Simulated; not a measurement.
# ZrF$_{4}$: molecular dynamics (part 1 of 2)

- system: ZrF$_{4}$
- method: RKS PBE/def2-SVP

It belongs to a series of runs on one base structure; here: dynamics from the last frame of an earlier run.

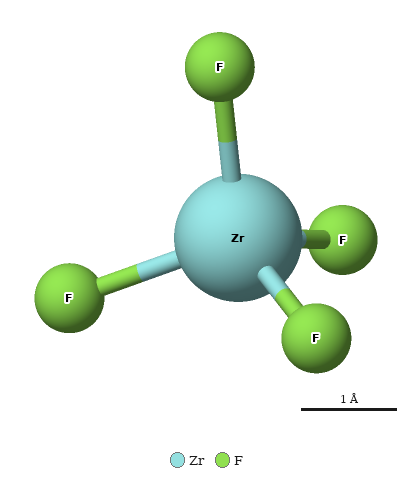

**Figure 1.** The starting structure (ball-and-stick view, seen at a tilt). Sticks mark near contacts.

### Input
```yaml
crystal:
  periodic: [false, false, false]
  atoms:
    - { symbol: Zr, position_ang: [0.006392, -0.008827, -0.000959] }
    - { symbol: F, position_ang: [-0.042806, 0.005423, 1.944079] }
    - { symbol: F, position_ang: [1.753797, -0.011084, -0.68358] }
    - { symbol: F, position_ang: [-0.88043, 1.603441, -0.619187] }
    - { symbol: F, position_ang: [-0.85777, -1.555394, -0.632987] }
basis:
  gaussian: { orbitals: def2-SVP }
hamiltonian:
  xc: pbe
md:
  timestep: 1.0
  n_steps: 100
  ensemble: nvt_langevin
  temperature: 300.0
  initial_velocities: maxwell_boltzmann
  seed: 534400
  friction: 0.001
  temperature_schedule:
    - { n_steps: 25, end_temperature: 300.0 }
    - { n_steps: 75, end_temperature: 600.0 }
```

Hardware: 1 thread of Arm Neoverse V2, 24 GiB of memory available, shared host.

Launch command:
```bash
dft run input.yaml --threads 1 --pin off --max-ram 2048MiB --backend cpu --events-out ev --progress --plain --runs-dir out
```

### The program's output
```
Engine: dft, aarch64-unknown-linux-gnu
Functional definition: PBE
  parameter kappa = 0.804
  parameter beta = 0.06672455060314922
  exchange = pbe_x(kappa = kappa, mu = beta*pi^2/3)
  correlation = pbe_c(beta = beta)
870 factors; their error is unknown
mean field evaluation 1: about -12131.7799 eV, gradient 6.8e1 eV
mean field evaluation 2: about -12045.4490 eV, gradient 2.4e2 eV
mean field evaluation 4: about -12138.7645 eV, gradient 1.3e1 eV
mean field evaluation 8: about -12139.0623 eV, gradient 1.2e-1 eV
mean field evaluation 16: about -12139.0225 eV, gradient 3.3e-5 eV
mean field -12139.02246889 eV, -446.1008476068 hartree, gradient 3.3e-5 eV, S^2 0.000000; 0 other end points of the search recorded, 0 dependent functions left out
the calculation of the forces begins
reference -12139.02254234 eV, -446.1008503061 hartree; 24, 24 occupied and 63, 63 virtual orbitals, 870 factors
md step     0: t =     0.00 fs  T =   240.0 K (target 300.0 K)  F+E_penalty+E_count = -12139.02246889 eV  E_kin = 0.155112 eV  (25 SCF iters)
these checks for a lower state are left out or cut short: starts, cluster_reference, orbital_swaps, neighbouring_geometries, increment
870 factors; their error is unknown
mean field -12139.03965046 eV, -446.1014790179 hartree, gradient 5.9e-5 eV, S^2 0.000000; 0 other end points of the search recorded, 0 dependent functions left out
the calculation of the forces begins
reference -12139.03972392 eV, -446.1014817172 hartree; 24, 24 occupied and 63, 63 virtual orbitals, 870 factors
md step     1: t =     1.00 fs  T =   272.9 K (target 300.0 K)  F+E_penalty+E_count = -12139.03965046 eV  E_kin = 0.176368 eV  (24 SCF iters)
[... from here on the SCF iterations and repeated set-up lines of each step are left out, up to the last step ...]
md step     2: t =     2.00 fs  T =   297.0 K (target 300.0 K)  F+E_penalty+E_count = -12139.05448870 eV  E_kin = 0.191921 eV  (24 SCF iters)
md step     3: t =     3.00 fs  T =   313.3 K (target 300.0 K)  F+E_penalty+E_count = -12139.06580728 eV  E_kin = 0.202466 eV  (24 SCF iters)
md step     4: t =     4.00 fs  T =   324.3 K (target 300.0 K)  F+E_penalty+E_count = -12139.07303756 eV  E_kin = 0.209602 eV  (24 SCF iters)
md step     5: t =     5.00 fs  T =   331.6 K (target 300.0 K)  F+E_penalty+E_count = -12139.07583164 eV  E_kin = 0.214332 eV  (24 SCF iters)
md step     6: t =     6.00 fs  T =   322.9 K (target 300.0 K)  F+E_penalty+E_count = -12139.07395620 eV  E_kin = 0.208670 eV  (24 SCF iters)
md step     7: t =     7.00 fs  T =   314.7 K (target 300.0 K)  F+E_penalty+E_count = -12139.06753642 eV  E_kin = 0.203378 eV  (24 SCF iters)
md step     8: t =     8.00 fs  T =   297.5 K (target 300.0 K)  F+E_penalty+E_count = -12139.05712789 eV  E_kin = 0.192281 eV  (24 SCF iters)
md step     9: t =     9.00 fs  T =   276.9 K (target 300.0 K)  F+E_penalty+E_count = -12139.04370276 eV  E_kin = 0.178940 eV  (24 SCF iters)
md step    10: t =    10.00 fs  T =   255.7 K (target 300.0 K)  F+E_penalty+E_count = -12139.02820710 eV  E_kin = 0.165256 eV  (24 SCF iters)
md step    11: t =    11.00 fs  T =   230.9 K (target 300.0 K)  F+E_penalty+E_count = -12139.01153549 eV  E_kin = 0.149263 eV  (25 SCF iters)
md step    12: t =    12.00 fs  T =   208.5 K (target 300.0 K)  F+E_penalty+E_count = -12138.99485101 eV  E_kin = 0.134735 eV  (25 SCF iters)
md step    13: t =    13.00 fs  T =   194.0 K (target 300.0 K)  F+E_penalty+E_count = -12138.97877798 eV  E_kin = 0.125396 eV  (25 SCF iters)
md step    14: t =    14.00 fs  T =   176.8 K (target 300.0 K)  F+E_penalty+E_count = -12138.96418598 eV  E_kin = 0.114292 eV  (25 SCF iters)
md step    15: t =    15.00 fs  T =   157.9 K (target 300.0 K)  F+E_penalty+E_count = -12138.95229566 eV  E_kin = 0.102062 eV  (25 SCF iters)
md step    16: t =    16.00 fs  T =   149.0 K (target 300.0 K)  F+E_penalty+E_count = -12138.94400804 eV  E_kin = 0.096279 eV  (25 SCF iters)
md step    17: t =    17.00 fs  T =   139.0 K (target 300.0 K)  F+E_penalty+E_count = -12138.94011697 eV  E_kin = 0.089809 eV  (25 SCF iters)
md step    18: t =    18.00 fs  T =   137.2 K (target 300.0 K)  F+E_penalty+E_count = -12138.94093011 eV  E_kin = 0.088651 eV  (25 SCF iters)
md step    19: t =    19.00 fs  T =   145.9 K (target 300.0 K)  F+E_penalty+E_count = -12138.94625709 eV  E_kin = 0.094314 eV  (25 SCF iters)
md step    20: t =    20.00 fs  T =   164.8 K (target 300.0 K)  F+E_penalty+E_count = -12138.95534964 eV  E_kin = 0.106481 eV  (26 SCF iters)
md step    21: t =    21.00 fs  T =   175.6 K (target 300.0 K)  F+E_penalty+E_count = -12138.96694356 eV  E_kin = 0.113476 eV  (25 SCF iters)
md step    22: t =    22.00 fs  T =   204.8 K (target 300.0 K)  F+E_penalty+E_count = -12138.97992471 eV  E_kin = 0.132338 eV  (25 SCF iters)
md step    23: t =    23.00 fs  T =   221.9 K (target 300.0 K)  F+E_penalty+E_count = -12138.99343617 eV  E_kin = 0.143427 eV  (25 SCF iters)
md step    24: t =    24.00 fs  T =   244.1 K (target 300.0 K)  F+E_penalty+E_count = -12139.00642720 eV  E_kin = 0.157739 eV  (25 SCF iters)
md step    25: t =    25.00 fs  T =   260.7 K (target 300.0 K)  F+E_penalty+E_count = -12139.01812159 eV  E_kin = 0.168461 eV  (24 SCF iters)
md step    26: t =    26.00 fs  T =   279.1 K (target 302.0 K)  F+E_penalty+E_count = -12139.02775870 eV  E_kin = 0.180388 eV  (25 SCF iters)
md step    27: t =    27.00 fs  T =   285.7 K (target 306.0 K)  F+E_penalty+E_count = -12139.03453294 eV  E_kin = 0.184650 eV  (25 SCF iters)
md step    28: t =    28.00 fs  T =   292.2 K (target 310.0 K)  F+E_penalty+E_count = -12139.03799094 eV  E_kin = 0.188835 eV  (24 SCF iters)
md step    29: t =    29.00 fs  T =   286.8 K (target 314.0 K)  F+E_penalty+E_count = -12139.03771506 eV  E_kin = 0.185335 eV  (24 SCF iters)
md step    30: t =    30.00 fs  T =   277.3 K (target 318.0 K)  F+E_penalty+E_count = -12139.03354350 eV  E_kin = 0.179229 eV  (24 SCF iters)
md step    31: t =    31.00 fs  T =   264.0 K (target 322.0 K)  F+E_penalty+E_count = -12139.02567526 eV  E_kin = 0.170625 eV  (24 SCF iters)
md step    32: t =    32.00 fs  T =   260.0 K (target 326.0 K)  F+E_penalty+E_count = -12139.01439939 eV  E_kin = 0.168032 eV  (24 SCF iters)
md step    33: t =    33.00 fs  T =   239.7 K (target 330.0 K)  F+E_penalty+E_count = -12138.99995377 eV  E_kin = 0.154896 eV  (25 SCF iters)
md step    34: t =    34.00 fs  T =   220.5 K (target 334.0 K)  F+E_penalty+E_count = -12138.98289468 eV  E_kin = 0.142491 eV  (25 SCF iters)
md step    35: t =    35.00 fs  T =   202.8 K (target 338.0 K)  F+E_penalty+E_count = -12138.96406803 eV  E_kin = 0.131048 eV  (25 SCF iters)
md step    36: t =    36.00 fs  T =   179.6 K (target 342.0 K)  F+E_penalty+E_count = -12138.94454247 eV  E_kin = 0.116066 eV  (25 SCF iters)
md step    37: t =    37.00 fs  T =   151.7 K (target 346.0 K)  F+E_penalty+E_count = -12138.92541186 eV  E_kin = 0.098032 eV  (25 SCF iters)
md step    38: t =    38.00 fs  T =   131.7 K (target 350.0 K)  F+E_penalty+E_count = -12138.90758006 eV  E_kin = 0.085140 eV  (25 SCF iters)
md step    39: t =    39.00 fs  T =   107.8 K (target 354.0 K)  F+E_penalty+E_count = -12138.89247723 eV  E_kin = 0.069647 eV  (25 SCF iters)
md step    40: t =    40.00 fs  T =    91.8 K (target 358.0 K)  F+E_penalty+E_count = -12138.88107537 eV  E_kin = 0.059356 eV  (25 SCF iters)
md step    41: t =    41.00 fs  T =    80.9 K (target 362.0 K)  F+E_penalty+E_count = -12138.87374183 eV  E_kin = 0.052261 eV  (25 SCF iters)
md step    42: t =    42.00 fs  T =    69.0 K (target 366.0 K)  F+E_penalty+E_count = -12138.87123502 eV  E_kin = 0.044606 eV  (26 SCF iters)
md step    43: t =    43.00 fs  T =    76.4 K (target 370.0 K)  F+E_penalty+E_count = -12138.87322299 eV  E_kin = 0.049375 eV  (22 SCF iters)
md step    44: t =    44.00 fs  T =    88.0 K (target 374.0 K)  F+E_penalty+E_count = -12138.87917066 eV  E_kin = 0.056888 eV  (25 SCF iters)
md step    45: t =    45.00 fs  T =   113.7 K (target 378.0 K)  F+E_penalty+E_count = -12138.88932217 eV  E_kin = 0.073515 eV  (25 SCF iters)
md step    46: t =    46.00 fs  T =   128.3 K (target 382.0 K)  F+E_penalty+E_count = -12138.90284628 eV  E_kin = 0.082889 eV  (25 SCF iters)
md step    47: t =    47.00 fs  T =   151.2 K (target 386.0 K)  F+E_penalty+E_count = -12138.91845159 eV  E_kin = 0.097724 eV  (25 SCF iters)
md step    48: t =    48.00 fs  T =   186.6 K (target 390.0 K)  F+E_penalty+E_count = -12138.93524338 eV  E_kin = 0.120586 eV  (25 SCF iters)
md step    49: t =    49.00 fs  T =   212.2 K (target 394.0 K)  F+E_penalty+E_count = -12138.95171996 eV  E_kin = 0.137158 eV  (25 SCF iters)
md step    50: t =    50.00 fs  T =   239.4 K (target 398.0 K)  F+E_penalty+E_count = -12138.96645701 eV  E_kin = 0.154740 eV  (24 SCF iters)
md step    51: t =    51.00 fs  T =   264.8 K (target 402.0 K)  F+E_penalty+E_count = -12138.97849390 eV  E_kin = 0.171162 eV  (24 SCF iters)
md step    52: t =    52.00 fs  T =   266.9 K (target 406.0 K)  F+E_penalty+E_count = -12138.98690218 eV  E_kin = 0.172487 eV  (24 SCF iters)
md step    53: t =    53.00 fs  T =   290.4 K (target 410.0 K)  F+E_penalty+E_count = -12138.99123736 eV  E_kin = 0.187653 eV  (24 SCF iters)
md step    54: t =    54.00 fs  T =   277.3 K (target 414.0 K)  F+E_penalty+E_count = -12138.99108343 eV  E_kin = 0.179208 eV  (24 SCF iters)
md step    55: t =    55.00 fs  T =   277.8 K (target 418.0 K)  F+E_penalty+E_count = -12138.98619264 eV  E_kin = 0.179534 eV  (24 SCF iters)
md step    56: t =    56.00 fs  T =   261.4 K (target 422.0 K)  F+E_penalty+E_count = -12138.97664311 eV  E_kin = 0.168932 eV  (25 SCF iters)
md step    57: t =    57.00 fs  T =   227.8 K (target 426.0 K)  F+E_penalty+E_count = -12138.96326081 eV  E_kin = 0.147251 eV  (25 SCF iters)
md step    58: t =    58.00 fs  T =   203.0 K (target 430.0 K)  F+E_penalty+E_count = -12138.94698978 eV  E_kin = 0.131205 eV  (25 SCF iters)
md step    59: t =    59.00 fs  T =   177.3 K (target 434.0 K)  F+E_penalty+E_count = -12138.92878900 eV  E_kin = 0.114574 eV  (25 SCF iters)
md step    60: t =    60.00 fs  T =   160.5 K (target 438.0 K)  F+E_penalty+E_count = -12138.90961700 eV  E_kin = 0.103742 eV  (25 SCF iters)
md step    61: t =    61.00 fs  T =   136.3 K (target 442.0 K)  F+E_penalty+E_count = -12138.89065556 eV  E_kin = 0.088071 eV  (25 SCF iters)
md step    62: t =    62.00 fs  T =   112.1 K (target 446.0 K)  F+E_penalty+E_count = -12138.87329433 eV  E_kin = 0.072482 eV  (25 SCF iters)
md step    63: t =    63.00 fs  T =    93.9 K (target 450.0 K)  F+E_penalty+E_count = -12138.85859355 eV  E_kin = 0.060681 eV  (25 SCF iters)
md step    64: t =    64.00 fs  T =    78.5 K (target 454.0 K)  F+E_penalty+E_count = -12138.84755414 eV  E_kin = 0.050706 eV  (26 SCF iters)
md step    65: t =    65.00 fs  T =    68.7 K (target 458.0 K)  F+E_penalty+E_count = -12138.84077918 eV  E_kin = 0.044404 eV  (25 SCF iters)
md step    66: t =    66.00 fs  T =    62.5 K (target 462.0 K)  F+E_penalty+E_count = -12138.83933344 eV  E_kin = 0.040386 eV  (22 SCF iters)
md step    67: t =    67.00 fs  T =    69.9 K (target 466.0 K)  F+E_penalty+E_count = -12138.84390230 eV  E_kin = 0.045181 eV  (26 SCF iters)
md step    68: t =    68.00 fs  T =    83.0 K (target 470.0 K)  F+E_penalty+E_count = -12138.85396652 eV  E_kin = 0.053617 eV  (25 SCF iters)
md step    69: t =    69.00 fs  T =   111.5 K (target 474.0 K)  F+E_penalty+E_count = -12138.86827961 eV  E_kin = 0.072062 eV  (25 SCF iters)
md step    70: t =    70.00 fs  T =   141.9 K (target 478.0 K)  F+E_penalty+E_count = -12138.88572216 eV  E_kin = 0.091691 eV  (25 SCF iters)
md step    71: t =    71.00 fs  T =   166.4 K (target 482.0 K)  F+E_penalty+E_count = -12138.90526983 eV  E_kin = 0.107573 eV  (25 SCF iters)
md step    72: t =    72.00 fs  T =   207.2 K (target 486.0 K)  F+E_penalty+E_count = -12138.92590878 eV  E_kin = 0.133892 eV  (25 SCF iters)
md step    73: t =    73.00 fs  T =   241.0 K (target 490.0 K)  F+E_penalty+E_count = -12138.94618583 eV  E_kin = 0.155736 eV  (25 SCF iters)
md step    74: t =    74.00 fs  T =   272.5 K (target 494.0 K)  F+E_penalty+E_count = -12138.96431784 eV  E_kin = 0.176131 eV  (25 SCF iters)
md step    75: t =    75.00 fs  T =   300.3 K (target 498.0 K)  F+E_penalty+E_count = -12138.97928818 eV  E_kin = 0.194060 eV  (24 SCF iters)
md step    76: t =    76.00 fs  T =   319.1 K (target 502.0 K)  F+E_penalty+E_count = -12138.99025723 eV  E_kin = 0.206223 eV  (24 SCF iters)
md step    77: t =    77.00 fs  T =   333.6 K (target 506.0 K)  F+E_penalty+E_count = -12138.99656252 eV  E_kin = 0.215612 eV  (24 SCF iters)
md step    78: t =    78.00 fs  T =   322.3 K (target 510.0 K)  F+E_penalty+E_count = -12138.99794955 eV  E_kin = 0.208324 eV  (24 SCF iters)
md step    79: t =    79.00 fs  T =   296.9 K (target 514.0 K)  F+E_penalty+E_count = -12138.99472794 eV  E_kin = 0.191911 eV  (24 SCF iters)
md step    80: t =    80.00 fs  T =   289.0 K (target 518.0 K)  F+E_penalty+E_count = -12138.98760008 eV  E_kin = 0.186776 eV  (24 SCF iters)
md step    81: t =    81.00 fs  T =   269.1 K (target 522.0 K)  F+E_penalty+E_count = -12138.97693907 eV  E_kin = 0.173926 eV  (24 SCF iters)
md step    82: t =    82.00 fs  T =   254.6 K (target 526.0 K)  F+E_penalty+E_count = -12138.96343705 eV  E_kin = 0.164569 eV  (25 SCF iters)
md step    83: t =    83.00 fs  T =   229.3 K (target 530.0 K)  F+E_penalty+E_count = -12138.94839889 eV  E_kin = 0.148165 eV  (25 SCF iters)
md step    84: t =    84.00 fs  T =   195.3 K (target 534.0 K)  F+E_penalty+E_count = -12138.93322865 eV  E_kin = 0.126229 eV  (25 SCF iters)
md step    85: t =    85.00 fs  T =   172.5 K (target 538.0 K)  F+E_penalty+E_count = -12138.91877480 eV  E_kin = 0.111499 eV  (25 SCF iters)
md step    86: t =    86.00 fs  T =   150.0 K (target 542.0 K)  F+E_penalty+E_count = -12138.90533768 eV  E_kin = 0.096927 eV  (26 SCF iters)
md step    87: t =    87.00 fs  T =   127.0 K (target 546.0 K)  F+E_penalty+E_count = -12138.89415947 eV  E_kin = 0.082048 eV  (25 SCF iters)
md step    88: t =    88.00 fs  T =   108.9 K (target 550.0 K)  F+E_penalty+E_count = -12138.88646019 eV  E_kin = 0.070373 eV  (25 SCF iters)
md step    89: t =    89.00 fs  T =   104.4 K (target 554.0 K)  F+E_penalty+E_count = -12138.88281304 eV  E_kin = 0.067505 eV  (25 SCF iters)
md step    90: t =    90.00 fs  T =   108.5 K (target 558.0 K)  F+E_penalty+E_count = -12138.88409751 eV  E_kin = 0.070125 eV  (22 SCF iters)
md step    91: t =    91.00 fs  T =   120.1 K (target 562.0 K)  F+E_penalty+E_count = -12138.89005930 eV  E_kin = 0.077636 eV  (25 SCF iters)
md step    92: t =    92.00 fs  T =   133.0 K (target 566.0 K)  F+E_penalty+E_count = -12138.89967907 eV  E_kin = 0.085982 eV  (25 SCF iters)
md step    93: t =    93.00 fs  T =   156.4 K (target 570.0 K)  F+E_penalty+E_count = -12138.91274059 eV  E_kin = 0.101073 eV  (25 SCF iters)
md step    94: t =    94.00 fs  T =   170.3 K (target 574.0 K)  F+E_penalty+E_count = -12138.92886847 eV  E_kin = 0.110081 eV  (25 SCF iters)
md step    95: t =    95.00 fs  T =   189.6 K (target 578.0 K)  F+E_penalty+E_count = -12138.94683899 eV  E_kin = 0.122515 eV  (25 SCF iters)
md step    96: t =    96.00 fs  T =   233.3 K (target 582.0 K)  F+E_penalty+E_count = -12138.96614616 eV  E_kin = 0.150779 eV  (25 SCF iters)
md step    97: t =    97.00 fs  T =   283.7 K (target 586.0 K)  F+E_penalty+E_count = -12138.98637196 eV  E_kin = 0.183354 eV  (25 SCF iters)
md step    98: t =    98.00 fs  T =   312.5 K (target 590.0 K)  F+E_penalty+E_count = -12139.00601732 eV  E_kin = 0.201957 eV  (25 SCF iters)
md step    99: t =    99.00 fs  T =   345.7 K (target 594.0 K)  F+E_penalty+E_count = -12139.02380675 eV  E_kin = 0.223417 eV  (25 SCF iters)
these checks for a lower state are left out or cut short: starts, cluster_reference, orbital_swaps, neighbouring_geometries, increment
870 factors; their error is unknown
mean field -12139.03860192 eV, -446.1014404846 hartree, gradient 6.2e-5 eV, S^2 0.000000; 0 other end points of the search recorded, 0 dependent functions left out
the calculation of the forces begins
reference -12139.03867546 eV, -446.1014431871 hartree; 24, 24 occupied and 63, 63 virtual orbitals, 870 factors
870 factors; their error is unknown
mean field evaluation 608: about -12139.0386 eV, gradient 2.7e-4 eV
mean field -12139.03860192 eV, -446.1014404846 hartree, gradient 6.2e-5 eV, S^2 0.000000; 1 other end points of the search recorded, 0 dependent functions left out
the calculation of the forces begins
reference -12139.03867546 eV, -446.1014431871 hartree; 24, 24 occupied and 63, 63 virtual orbitals, 870 factors
md step   100: t =   100.00 fs  T =   369.4 K (target 598.0 K)  F+E_penalty+E_count = -12139.03860192 eV  E_kin = 0.238774 eV  (26 SCF iters)
```

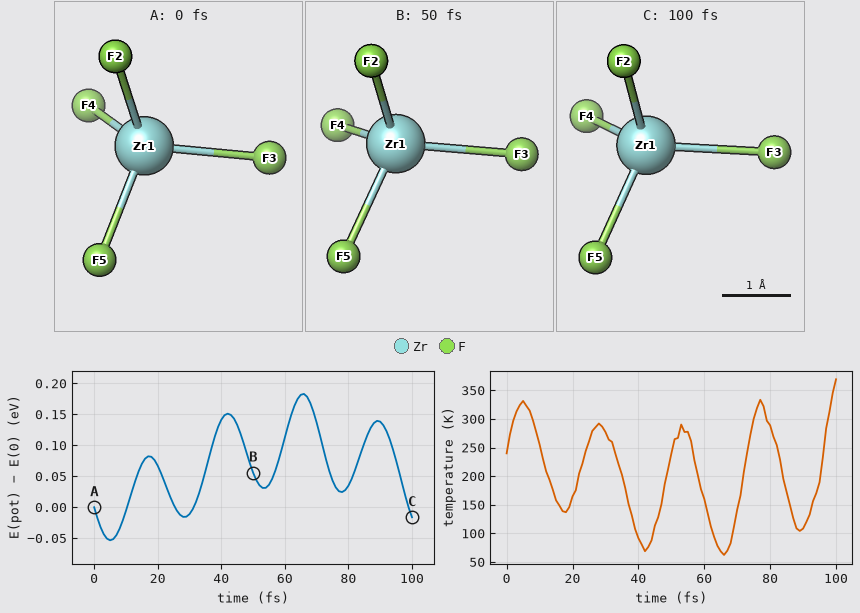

**Figure 2.** Frames of the molecular dynamics (ball-and-stick, seen at an oblique angle) above the curves, on which the letters mark them. The trajectory kept here has 101 frames over 100 fs. The temperature starts at 240 K, ranges from 62 to 369 K and averages 204 K over the second half. The potential energy ends 0.016 eV below its first value. After an unweighted best fit of the last frame on the first, the root-mean-square displacement is 0.11 Å.

```
Total energy: -12139.03867546 eV, -446.1014431871 hartree
Atom 0 at    -0.007975     0.014246    -0.017058 Å, force    -0.364854     0.510546     0.561262 eV/Å
Atom 1 at    -0.017894     0.022676     1.917499 Å, force    -0.072001     0.132861    -0.647560 eV/Å
Atom 2 at     1.816534     0.118310    -0.552264 Å, force     0.071032    -0.011992    -0.127927 eV/Å
Atom 3 at    -1.070352     1.395230    -0.857421 Å, force     0.384015    -0.320005     0.352835 eV/Å
Atom 4 at    -0.810893    -1.618538    -0.538695 Å, force    -0.018192    -0.311411    -0.138611 eV/Å
Dipole moment:     0.028564     0.032283    -0.029379 e Å
```

Run time: the PBE/def2-SVP dynamics run behind this (5 atoms in its input) took 4.2 min of wall time on one thread of Arm Neoverse V2. The machine was shared with other jobs. The program was a development build.
